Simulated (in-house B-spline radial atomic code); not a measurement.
# Ir⁶⁺: excited configurations

Aim: the energies of several excited configurations of Ir⁶⁺ above a reference configuration, each from its own self-consistent run.

The numbers are computed with in-house B-spline radial atomic code version 1 (scalar-relativistic (spin-free one-electron X2C) M06-2X, spin-polarised, spherical density, exact exchange averaged over the configuration, Fermi nucleus, basis-set limit), except any that are marked as measured or tabulated.

### Step 1. What is computed

```
element       : iridium (Z = 77)
charge        : +6
electrons     : 71
configuration : [Xe] 4f14 5d3
Hamiltonian   : scalar-relativistic (X2C)
nucleus       : Fermi, rms radius 5.403 fm
```

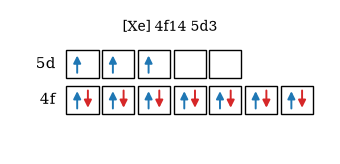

Outer shells as boxes.

Where spins are not typed, each open shell is filled with up spins first.

### Step 2. The base configuration

Settings of the run:

```ini
Z = 77
electrons = 71.0
configuration = [Xe] 4f14 5d3
hamiltonian = x2c
method = m062x
spin_polarised = True
nucleus = fermi
rms_radius = 5.4032
mass_number = 193
atomic_mass = 192.962923753
speed_of_light = 137.035999084
exact_exchange = averaged over the configuration
```

Started as:

```console
python run_scf.py task.json out
```

task.json lists these runs, among others, and the program works through them in turn.

Main fields of the result record, rounded:

```text
{
  "status": "converged",
  "scf [iteration, energy, orbital gradient]": [
    [1, -17823.0521239, 0.256],
    [2, -17823.0746221, 0.01],
    [3, -17823.0760422, 0.00134],
    [4, -17823.0760541, 0.000593],
    [5, -17823.0760561, 6.67e-05],
    [6, -17823.0760561, 3.9e-05],
    [7, -17823.0760561, 8.58e-06],
    [8, -17823.0760561, 2.28e-06],
    [9, -17823.0760561, 1.3e-06],
    [10, -17823.0760561, 6.62e-07]
  ],
  "energy [hartree]": {"total": -17823.0760561, "kinetic": 20320.5163923, "nuclear": -44541.742076, "coulomb": 6750.08945969, "exact_exchange": -186.046315045, "xc": -165.89351703},
  "orbitals [hartree, bohr; first row names the columns]": [
    ["name", "occ", "eps", "<r>", "<r^2>", "<1/r>", "r_max"],
    ["1s up", 1.0, -2803.125, 0.016614, 0.00038856, 101.89, 0.0098443],
    ["1s down", 1.0, -2803.1255, 0.016614, 0.00038856, 101.89, 0.0098443],
    ["2s up", 1.0, -495.08997, 0.072813, 0.0063373, 23.861, 0.062141],
    ["2s down", 1.0, -495.08032, 0.072813, 0.0063373, 23.861, 0.06214],
    ["2p up", 3.0, -432.54132, 0.065636, 0.0052831, 19.656, 0.050709],
    ["2p down", 3.0, -432.52978, 0.065636, 0.005283, 19.656, 0.050708],
    ["3s up", 1.0, -119.15746, 0.19014, 0.041486, 8.5664, 0.1759],
    ["3s down", 1.0, -119.15034, 0.19014, 0.041484, 8.5667, 0.1759],
    ["3p up", 3.0, -100.68896, 0.19057, 0.042226, 7.4611, 0.17418],
    ["3p down", 3.0, -100.68215, 0.19056, 0.042223, 7.4614, 0.17418],
    ["3d up", 5.0, -79.424222, 0.17325, 0.035178, 6.9263, 0.14179],
    ["3d down", 5.0, -79.413446, 0.17326, 0.035182, 6.9258, 0.1418],
    ["4s up", 1.0, -28.313014, 0.4241, 0.20337, 3.566, 0.39799],
    ["4s down", 1.0, -28.296231, 0.42405, 0.20332, 3.5665, 0.39802],
    ["4p up", 3.0, -22.186488, 0.45016, 0.23077, 3.133, 0.41695],
    ["4p down", 3.0, -22.167251, 0.45007, 0.23068, 3.1335, 0.41699],
    ["4d up", 5.0, -14.401559, 0.47911, 0.26585, 2.7719, 0.42631],
    ["4d down", 5.0, -14.373269, 0.47897, 0.26567, 2.7724, 0.42642],
    ["5s up", 1.0, -6.9566855, 0.96603, 1.045, 1.4277, 0.8884],
    ["5s down", 1.0, -6.8901429, 0.96165, 1.0347, 1.4345, 0.88886],
    ["5p up", 3.0, -5.2217328, 1.092, 1.3399, 1.2181, 0.98765],
    ["5p down", 3.0, -5.1085348, 1.086, 1.3262, 1.2268, 0.98819],
    ["4f up", 7.0, -5.7405989, 0.531, 0.34308, 2.3243, 0.39402],
    ["4f down", 7.0, -5.7145406, 0.52861, 0.33954, 2.3318, 0.39384],
    ["5d up", 3.0, -3.1500856, 1.3738, 2.1364, 0.93924, 1.2135]
  ],
  "sum_r [bohr^k]": {"-1": 599.8581, "1": 32.16834, "2": 26.4472}
}
```

It took 0.63 s on 1 thread, shared host.

Meta-GGA runs start from a PBE run whose iterations are not counted.

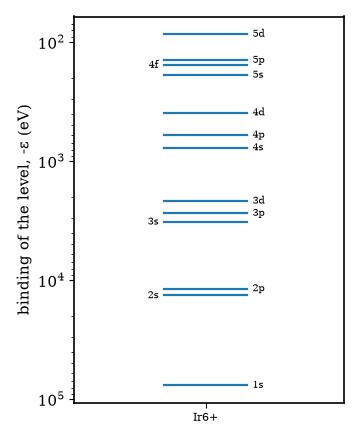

Orbital energies of this run on a logarithmic scale (up spins).

### Step 3. Configuration [Kr] 4d9 4f14 5s2 5p6 5d4

Changes to the settings of step 2:

```diff
@@ -2,3 +2,3 @@
 electrons = 71.0
-configuration = [Xe] 4f14 5d3
+configuration = [Kr] 4d9 4f14 5s2 5p6 5d4
 hamiltonian = x2c
```

Result record:

```text
{
  "status": "converged",
  "scf [iteration, energy, orbital gradient]": [
    [1, -17811.9601436, 0.26],
    [2, -17811.9835832, 0.00841],
    [3, -17811.9845189, 0.00115],
    [4, -17811.9845255, 0.000599],
    [5, -17811.9845273, 5.47e-05],
    [6, -17811.9845274, 1.1e-05],
    [7, -17811.9845274, 6.73e-06],
    [8, -17811.9845274, 1.98e-06],
    [9, -17811.9845274, 1.27e-06],
    [10, -17811.9845274, 6.13e-07]
  ],
  "energy [hartree]": {"total": -17811.9845274, "kinetic": 20309.7983938, "nuclear": -44484.112756, "coulomb": 6712.58634131, "exact_exchange": -184.771587988, "xc": -165.484918554},
  "orbitals [hartree, bohr; first row names the columns]": [
    ["name", "occ", "eps", "<r>"],
    ["1s up", 1.0, -2803.8896, 0.016614],
    ["1s down", 1.0, -2803.8894, 0.016614],
    ["2s up", 1.0, -495.86486, 0.07281],
    ["2s down", 1.0, -495.82153, 0.072809],
    ["2p up", 3.0, -433.32103, 0.065632],
    ["2p down", 3.0, -433.26978, 0.06563],
    ["3s up", 1.0, -119.81578, 0.19011],
    ["3s down", 1.0, -119.77854, 0.19009],
    ["3p up", 3.0, -101.34905, 0.19052],
    ["3p down", 3.0, -101.31211, 0.19049],
    ["3d up", 5.0, -80.105828, 0.17317],
    ["3d down", 5.0, -80.049708, 0.1733],
    ["4s up", 1.0, -28.893918, 0.4231],
    ["4s down", 1.0, -28.761165, 0.42309],
    ["4p up", 3.0, -22.750201, 0.44855],
    ["4p down", 3.0, -22.592659, 0.44868],
    ["4d up", 5.0, -14.947808, 0.47586],
    ["4d down", 4.0, -14.841967, 0.47594],
    ["4f up", 7.0, -6.2463051, 0.51936],
    ["4f down", 7.0, -6.1306544, 0.5181],
    ["5s up", 1.0, -7.1818581, 0.95254],
    ["5s down", 1.0, -7.0722516, 0.94945],
    ["5p up", 3.0, -5.4128173, 1.074],
    ["5p down", 3.0, -5.247748, 1.0695],
    ["5d up", 4.0, -3.2605196, 1.3412]
  ],
  "sum_r [bohr^k]": {"-1": 599.1119, "1": 32.60853, "2": 27.34315},
  "energy_minus_base [hartree]": 11.0915287
}
```

It took 0.53 s on 1 thread, shared host.

energy_minus_base is the energy less that of the reference run.

### Step 4. Run with [Kr] 4d10 4f14 5s2 5p5 5d3 6s1

Changes to the settings of step 3:

```diff
@@ -2,3 +2,3 @@
 electrons = 71.0
-configuration = [Kr] 4d9 4f14 5s2 5p6 5d4
+configuration = [Kr] 4d10 4f14 5s2 5p5 5d3 6s1
 hamiltonian = x2c
```

Result record:

```text
{
  "status": "converged",
  "scf [iteration, energy, orbital gradient]": [
    [1, -17820.5380634, 0.255],
    [2, -17820.5613046, 0.0104],
    [3, -17820.5626559, 0.00175],
    [4, -17820.5626645, 0.000888],
    [5, -17820.5626663, 5.68e-05],
    [6, -17820.5626663, 2.69e-05],
    [7, -17820.5626664, 1.24e-05],
    [8, -17820.5626664, 2.17e-06],
    [9, -17820.5626664, 1.28e-06],
    [10, -17820.5626664, 5.89e-07]
  ],
  "energy [hartree]": {"total": -17820.5626663, "kinetic": 20318.1097812, "nuclear": -44517.2026488, "coulomb": 6729.79975217, "exact_exchange": -185.591987474, "xc": -165.67756346},
  "orbitals [hartree, bohr; first row names the columns]": [
    ["name", "occ", "eps", "<r>"],
    ["1s up", 1.0, -2803.4585, 0.016614],
    ["1s down", 1.0, -2803.4465, 0.016614],
    ["2s up", 1.0, -495.40402, 0.072812],
    ["2s down", 1.0, -495.38447, 0.072812],
    ["2p up", 3.0, -432.85621, 0.065635],
    ["2p down", 3.0, -432.83473, 0.065635],
    ["3s up", 1.0, -119.45888, 0.19013],
    ["3s down", 1.0, -119.43903, 0.19014],
    ["3p up", 3.0, -100.98827, 0.19056],
    ["3p down", 3.0, -100.96961, 0.19056],
    ["3d up", 5.0, -79.722973, 0.17324],
    ["3d down", 5.0, -79.705999, 0.17325],
    ["4s up", 1.0, -28.614453, 0.42404],
    ["4s down", 1.0, -28.576893, 0.42398],
    ["4p up", 3.0, -22.484464, 0.45018],
    ["4p down", 3.0, -22.444265, 0.4502],
    ["4d up", 5.0, -14.69841, 0.47906],
    ["4d down", 5.0, -14.654801, 0.47831],
    ["4f up", 7.0, -6.0329648, 0.52972],
    ["4f down", 7.0, -5.9913453, 0.52553],
    ["5s up", 1.0, -7.2350816, 0.95842],
    ["5s down", 1.0, -6.9939806, 0.95367],
    ["5p up", 3.0, -5.4704402, 1.0826],
    ["5p down", 2.0, -5.2477405, 1.0768],
    ["5d up", 3.0, -3.3519441, 1.3456],
    ["6s up", 1.0, -2.6332584, 2.0174]
  ],
  "sum_r [bohr^k]": {"-1": 599.5437, "1": 32.91927, "2": 29.16782},
  "energy_minus_base [hartree]": 2.51338978
}
```

Run time: 0.55 s. Hardware: 1 thread, shared host.

### Step 5. Run with [Kr] 4d9 4f14 5s2 5p6 5d3 6p1

Changes to the settings of step 4:

```diff
@@ -2,3 +2,3 @@
 electrons = 71.0
-configuration = [Kr] 4d10 4f14 5s2 5p5 5d3 6s1
+configuration = [Kr] 4d9 4f14 5s2 5p6 5d3 6p1
 hamiltonian = x2c
```

Result record:

```text
{
  "status": "converged",
  "scf [iteration, energy, orbital gradient]": [
    [1, -17810.8253056, 0.26],
    [2, -17810.848556, 0.0083],
    [3, -17810.849468, 0.000991],
    [4, -17810.8494731, 0.000496],
    [5, -17810.8494746, 4.81e-05],
    [6, -17810.8494746, 1.3e-05],
    [7, -17810.8494746, 4.85e-06],
    [8, -17810.8494746, 1.99e-06],
    [9, -17810.8494746, 1.27e-06],
    [10, -17810.8494746, 5.57e-07]
  ],
  "energy [hartree]": {"total": -17810.8494746, "kinetic": 20308.9147264, "nuclear": -44465.7922829, "coulomb": 6695.65895169, "exact_exchange": -184.322619936, "xc": -165.308249849},
  "orbitals [hartree, bohr; first row names the columns]": [
    ["name", "occ", "eps", "<r>"],
    ["1s up", 1.0, -2804.1332, 0.016615],
    ["1s down", 1.0, -2804.1309, 0.016614],
    ["2s up", 1.0, -496.11633, 0.07281],
    ["2s down", 1.0, -496.07471, 0.072809],
    ["2p up", 3.0, -433.57168, 0.065632],
    ["2p down", 3.0, -433.52219, 0.065631],
    ["3s up", 1.0, -120.06079, 0.1901],
    ["3s down", 1.0, -120.02395, 0.19008],
    ["3p up", 3.0, -101.59453, 0.19052],
    ["3p down", 3.0, -101.55749, 0.19048],
    ["3d up", 5.0, -80.350943, 0.17317],
    ["3d down", 5.0, -80.29699, 0.17329],
    ["4s up", 1.0, -29.133402, 0.42307],
    ["4s down", 1.0, -29.002872, 0.42307],
    ["4p up", 3.0, -22.989295, 0.44848],
    ["4p down", 3.0, -22.834044, 0.44865],
    ["4d up", 5.0, -15.182612, 0.47579],
    ["4d down", 4.0, -15.083092, 0.47588],
    ["4f up", 7.0, -6.4799899, 0.51823],
    ["4f down", 7.0, -6.3704442, 0.51758],
    ["5s up", 1.0, -7.3968962, 0.94796],
    ["5s down", 1.0, -7.2975927, 0.94605],
    ["5p up", 3.0, -5.6013858, 1.0642],
    ["5p down", 3.0, -5.4603851, 1.0622],
    ["5d up", 3.0, -3.4293279, 1.3202],
    ["6p up", 1.0, -2.1830126, 2.3095]
  ],
  "sum_r [bohr^k]": {"-1": 598.8741, "1": 33.44231, "2": 30.84925},
  "energy_minus_base [hartree]": 12.2265815
}
```

Wall time 0.63 s (1 thread, shared host).

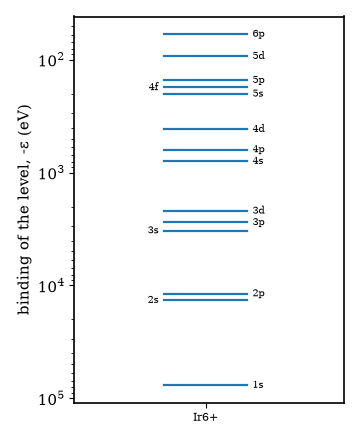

Orbital energies of this run on a logarithmic scale (up spins).

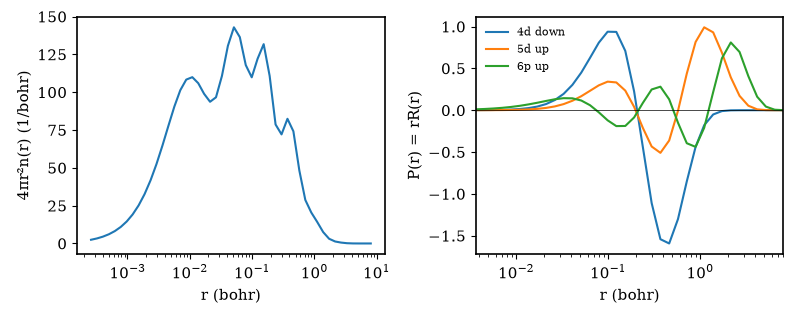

Radial density (left) and the radial functions of 4d down, 5d up, 6p up (right).

On the record's full grid the radial density has clear maxima near r = 0.011, 0.051, 0.15, 0.37 bohr.

### Step 6. Configuration [Kr] 4d10 4f14 5s2 5p5 5d4

Changes to the settings of step 5:

```diff
@@ -2,3 +2,3 @@
 electrons = 71.0
-configuration = [Kr] 4d9 4f14 5s2 5p6 5d3 6p1
+configuration = [Kr] 4d10 4f14 5s2 5p5 5d4
 hamiltonian = x2c
```

Result record:

```text
{
  "status": "converged",
  "scf [iteration, energy, orbital gradient]": [
    [1, -17821.162675, 0.254],
    [2, -17821.1872505, 0.0106],
    [3, -17821.1886739, 0.00132],
    [4, -17821.1886857, 0.000661],
    [5, -17821.1886884, 6.11e-05],
    [6, -17821.1886885, 3.7e-05],
    [7, -17821.1886885, 1.42e-05],
    [8, -17821.1886885, 2.18e-06],
    [9, -17821.1886885, 1.29e-06],
    [10, -17821.1886885, 6.27e-07]
  ],
  "energy [hartree]": {"total": -17821.1886885, "kinetic": 20318.1222938, "nuclear": -44530.3227876, "coulomb": 6742.71646542, "exact_exchange": -185.895184775, "xc": -165.809475325},
  "orbitals [hartree, bohr; first row names the columns]": [
    ["name", "occ", "eps", "<r>"],
    ["1s up", 1.0, -2803.2704, 0.016614],
    ["1s down", 1.0, -2803.2625, 0.016614],
    ["2s up", 1.0, -495.20626, 0.072813],
    ["2s down", 1.0, -495.18783, 0.072813],
    ["2p up", 3.0, -432.66172, 0.065635],
    ["2p down", 3.0, -432.63825, 0.065635],
    ["3s up", 1.0, -119.26771, 0.19014],
    ["3s down", 1.0, -119.25064, 0.19014],
    ["3p up", 3.0, -100.79952, 0.19057],
    ["3p down", 3.0, -100.78114, 0.19057],
    ["3d up", 5.0, -79.534318, 0.17325],
    ["3d down", 5.0, -79.515577, 0.17326],
    ["4s up", 1.0, -28.427909, 0.42413],
    ["4s down", 1.0, -28.391869, 0.424],
    ["4p up", 3.0, -22.302669, 0.45019],
    ["4p down", 3.0, -22.259516, 0.45021],
    ["4d up", 5.0, -14.520291, 0.47911],
    ["4d down", 5.0, -14.470103, 0.47834],
    ["4f up", 7.0, -5.8562705, 0.53093],
    ["4f down", 7.0, -5.8077975, 0.52601],
    ["5s up", 1.0, -7.0588167, 0.96308],
    ["5s down", 1.0, -6.8209973, 0.95703],
    ["5p up", 3.0, -5.3253916, 1.0877],
    ["5p down", 2.0, -5.0870217, 1.0842],
    ["5d up", 4.0, -3.217341, 1.3612]
  ],
  "sum_r [bohr^k]": {"-1": 599.7104, "1": 32.36028, "2": 27.00997},
  "energy_minus_base [hartree]": 1.88736762
}
```

Wall time 0.54 s (1 thread, shared host).

### Step 7. Configuration [Xe] 4f14 5d2 6d1

Changes to the settings of step 6:

```diff
@@ -2,3 +2,3 @@
 electrons = 71.0
-configuration = [Kr] 4d10 4f14 5s2 5p5 5d4
+configuration = [Xe] 4f14 5d2 6d1
 hamiltonian = x2c
```

Result record:

```text
{
  "status": "converged",
  "scf [iteration, energy, orbital gradient]": [
    [1, -17821.40638, 0.256],
    [2, -17821.4323472, 0.00989],
    [3, -17821.4339108, 0.00271],
    [4, -17821.4340285, 0.00183],
    [5, -17821.4341069, 0.000581],
    [6, -17821.4341156, 0.000114],
    [7, -17821.4341161, 4.59e-05],
    [8, -17821.4341161, 7.21e-06],
    [9, -17821.4341161, 2.16e-06],
    [10, -17821.4341161, 5.6e-07]
  ],
  "energy [hartree]": {"total": -17821.4341161, "kinetic": 20319.0021503, "nuclear": -44517.0278526, "coulomb": 6727.98319815, "exact_exchange": -185.697114375, "xc": -165.694497639},
  "orbitals [hartree, bohr; first row names the columns]": [
    ["name", "occ", "eps", "<r>"],
    ["1s up", 1.0, -2803.4489, 0.016614],
    ["1s down", 1.0, -2803.4491, 0.016614],
    ["2s up", 1.0, -495.41595, 0.072813],
    ["2s down", 1.0, -495.40818, 0.072813],
    ["2p up", 3.0, -432.86689, 0.065636],
    ["2p down", 3.0, -432.8576, 0.065635],
    ["3s up", 1.0, -119.47591, 0.19014],
    ["3s down", 1.0, -119.46998, 0.19014],
    ["3p up", 3.0, -101.00756, 0.19056],
    ["3p down", 3.0, -101.00186, 0.19056],
    ["3d up", 5.0, -79.743329, 0.17325],
    ["3d down", 5.0, -79.734567, 0.17326],
    ["4s up", 1.0, -28.626043, 0.42407],
    ["4s down", 1.0, -28.612511, 0.42403],
    ["4p up", 3.0, -22.498739, 0.45011],
    ["4p down", 3.0, -22.48328, 0.45004],
    ["4d up", 5.0, -14.711229, 0.47901],
    ["4d down", 5.0, -14.688894, 0.47891],
    ["5s up", 1.0, -7.2399395, 0.96037],
    ["5s down", 1.0, -7.1885596, 0.95796],
    ["5p up", 3.0, -5.4752647, 1.0792],
    ["5p down", 3.0, -5.3933418, 1.0776],
    ["4f up", 7.0, -6.0485144, 0.52953],
    ["4f down", 7.0, -6.0285003, 0.5279],
    ["5d up", 2.0, -3.3748151, 1.3339],
    ["6d up", 1.0, -1.6174972, 2.9689]
  ],
  "sum_r [bohr^k]": {"-1": 599.5374, "1": 33.59432, "2": 33.50203},
  "energy_minus_base [hartree]": 1.64194004
}
```

Run time: 0.55 s. Hardware: 1 thread, shared host.

### Step 8. Run with [Kr] 4d10 4f14 5s2 5p5 5d3 6d1

Changes to the settings of step 7:

```diff
@@ -2,3 +2,3 @@
 electrons = 71.0
-configuration = [Xe] 4f14 5d2 6d1
+configuration = [Kr] 4d10 4f14 5s2 5p5 5d3 6d1
 hamiltonian = x2c
```

Result record:

```text
{
  "status": "converged",
  "scf [iteration, energy, orbital gradient]": [
    [1, -17819.4589056, 0.254],
    [2, -17819.4851662, 0.0105],
    [3, -17819.4865984, 0.00175],
    [4, -17819.4866425, 0.00118],
    [5, -17819.486669, 0.00041],
    [6, -17819.4866718, 0.00012],
    [7, -17819.486672, 3.84e-05],
    [8, -17819.4866721, 5.27e-06],
    [9, -17819.4866721, 1.22e-06],
    [10, -17819.4866721, 5.71e-07]
  ],
  "energy [hartree]": {"total": -17819.4866721, "kinetic": 20316.537152, "nuclear": -44505.70773, "coulomb": 6720.72181551, "exact_exchange": -185.435170454, "xc": -165.602739137},
  "orbitals [hartree, bohr; first row names the columns]": [
    ["name", "occ", "eps", "<r>"],
    ["1s up", 1.0, -2803.5928, 0.016614],
    ["1s down", 1.0, -2803.5845, 0.016614],
    ["2s up", 1.0, -495.53006, 0.072812],
    ["2s down", 1.0, -495.51333, 0.072812],
    ["2p up", 3.0, -432.9852, 0.065635],
    ["2p down", 3.0, -432.96375, 0.065635],
    ["3s up", 1.0, -119.58395, 0.19014],
    ["3s down", 1.0, -119.5679, 0.19014],
    ["3p up", 3.0, -101.11592, 0.19056],
    ["3p down", 3.0, -101.09846, 0.19056],
    ["3d up", 5.0, -79.85124, 0.17324],
    ["3d down", 5.0, -79.834317, 0.17326],
    ["4s up", 1.0, -28.738691, 0.4241],
    ["4s down", 1.0, -28.705504, 0.42398],
    ["4p up", 3.0, -22.612699, 0.45014],
    ["4p down", 3.0, -22.572818, 0.45019],
    ["4d up", 5.0, -14.827867, 0.479],
    ["4d down", 5.0, -14.783035, 0.47828],
    ["4f up", 7.0, -6.1620407, 0.52949],
    ["4f down", 7.0, -6.1190766, 0.52535],
    ["5s up", 1.0, -7.3388323, 0.95793],
    ["5s down", 1.0, -7.1180001, 0.95347],
    ["5p up", 3.0, -5.5774744, 1.0762],
    ["5p down", 2.0, -5.3705398, 1.0754],
    ["5d up", 3.0, -3.4454416, 1.3307],
    ["6d up", 1.0, -1.6264693, 2.9231]
  ],
  "sum_r [bohr^k]": {"-1": 599.3911, "1": 33.75412, "2": 33.85861},
  "energy_minus_base [hartree]": 3.58938405
}
```

Wall time 0.58 s (1 thread, shared host).

### Step 9. The excitation energies

| net move | configuration | 2|M_S|+1 | energy above the reference (eV) | largest <r> (bohr) |
| --- | --- | --- | --- | --- |
| 5d → 6d | [Xe] 4f14 5d2 6d1 | 4 | 44.679 | 2.97 |
| 5p → 5d | [Kr] 4d10 4f14 5s2 5p5 5d4 | 6 | 51.358 | 1.36 |
| 5p → 6s | [Kr] 4d10 4f14 5s2 5p5 5d3 6s1 | 6 | 68.393 | 2.02 |
| 5p → 6d | [Kr] 4d10 4f14 5s2 5p5 5d3 6d1 | 6 | 97.672 | 2.92 |
| 4d → 5d | [Kr] 4d9 4f14 5s2 5p6 5d4 | 6 | 301.82 | 1.34 |
| 4d → 6p | [Kr] 4d9 4f14 5s2 5p6 5d3 6p1 | 6 | 332.70 | 2.31 |

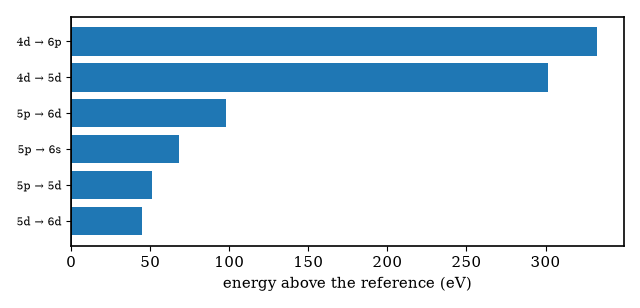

Energy of each configuration above the reference.

The lowest of them is 5d → 6d at 44.679 eV and the highest 4d → 6p at 332.70 eV. 2 of them lie more than 60 % above minus the reference's highest level (85.718 eV), in the range where a state can decay by emitting an electron. Two partly filled shells share a symmetry and can mix in the average, which may lower the energy, for: 5d → 6d; 5p → 6d. The reference has 2|M_S|+1 = 4; 5 of the configurations differ from it in spin. These are spherical averages at the typed spins, not spectroscopic levels.
